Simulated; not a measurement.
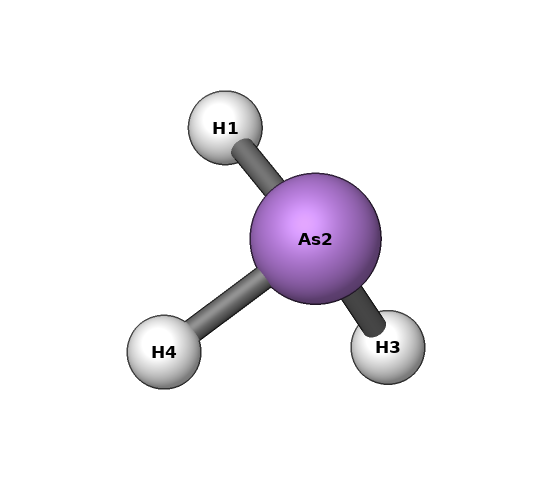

The questions are on Mulliken charges. The computed structure is the end point of a PBE0-D4/def2-TZVP optimisation. Method: RKS PBE0-D4/def2-TZVP.

Give the Mulliken charges atom by atom.

```csv
atom,value (e)
H1,0.07
As2,−0.21
H3,0.07
H4,0.07
```

Mulliken values depend strongly on the basis set and can even reverse the polarity of a bond.

Time and hardware: a run of the PBE0-D4/def2-TZVP vibrational analysis behind this (4 atoms in its input) needed 4 s on 8 threads of Arm Neoverse V1. The host was shared, so the time is rough. The program was a development build.
